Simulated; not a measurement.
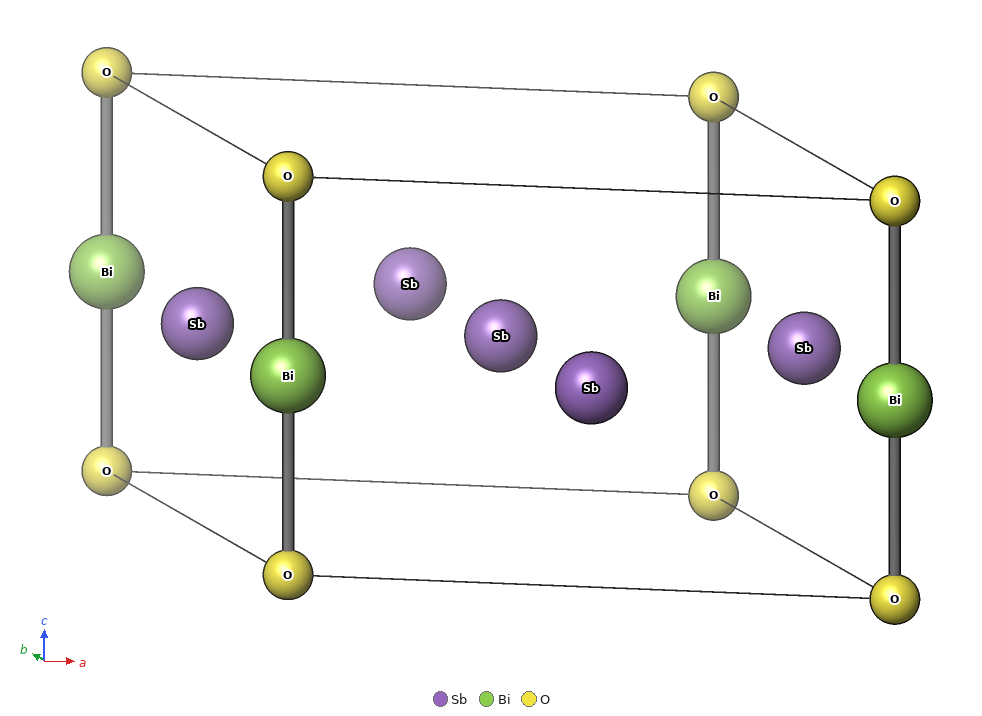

Crystal structure, ball-and-stick style, seen slightly off an axis. The edges of the conventional unit cell are marked. Cell: a = 6.50 Å, b = 6.50 Å, c = 4.22 Å, α = 90.00°, β = 90.00°, γ = 120.00°.

Provenance: a random cell made by a generator, so it need not be a real form of the compound. Earlier steps of the study, as a rule a relaxation of our own, may have changed the cell and positions, so they can lie some per cent off the listed ones. An electronic-structure calculation with the program was run on it.

What structure is drawn here?

Answer. The stoichiometry is BiSb$_{3}$O. Space group: P6/mmm (No. 191). Lattice: primitive hexagonal. In the cell are 1 Bi, 3 Sb, 1 O, which makes 1 formula unit. Bi bonds to two O in a linear arrangement at about 2.1 Å. O sits among two Bi in a linear arrangement at about 2.1 Å. The bonds build BiO chains along [001]; Sb atoms get no bond from the drawing's distance rule.

Method used: DFT PBE, scalar-relativistic, plane waves, PAW. It ran with a kinetic-energy cutoff of 420 eV, 6×6×10 k-mesh, Gaussian smearing of 0.1 eV, no spin polarisation.

How large a gap does the method give, if there is one?

Answer. A metal: bands cross the Fermi level.

What charge does Bader's analysis assign to each element?

Answer. Bi +1.16 e; Sb -0.02 e; O -1.10 e.

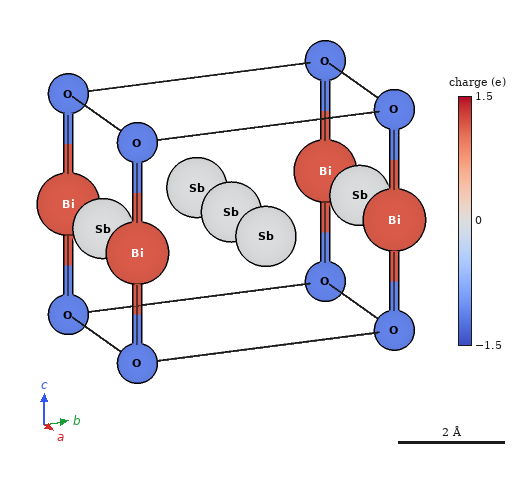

The atoms coloured by those charges. The run's cell of 5 atoms is drawn.

Does the calculation find this structure at rest?

Answer. Yes. All forces vanish to within 0.01 eV/Å. The pressure is 0.0 GPa, close to zero.

The PBE single point behind this (5 atoms in its input) took 1.7 min of wall time on one thread of Intel Xeon Platinum 8259CL (Skylake/Cascade Lake), with a peak memory of 0.8 GiB. The command was `dft run input.yaml --threads 1 --pin off --max-ram 2560MiB --backend cpu --events-out ev --progress --plain --runs-dir out`. The host was shared, and the program was a development build.
